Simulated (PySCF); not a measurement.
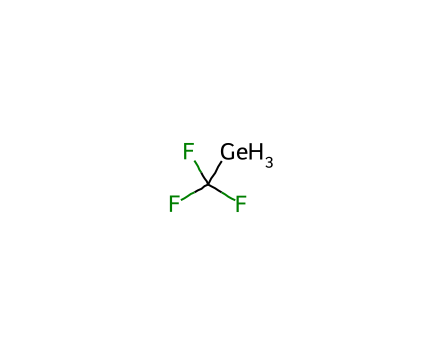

The picture comes from a calculation with PySCF.

Transcribe the drawing into SMILES.

Answer. F[C](F)(F)[GeH3]

Give the formula, hydrogens included.

Answer. CH3F3Ge.

Cost: the PBE0-D3(BJ)/def2-SVP geometry optimisation behind this (8 atoms in its input) needed 22 s (wall time) on one thread of Arm Neoverse V2, with a peak memory of 0.41 GiB. The host was shared with other jobs, which can slow a run.
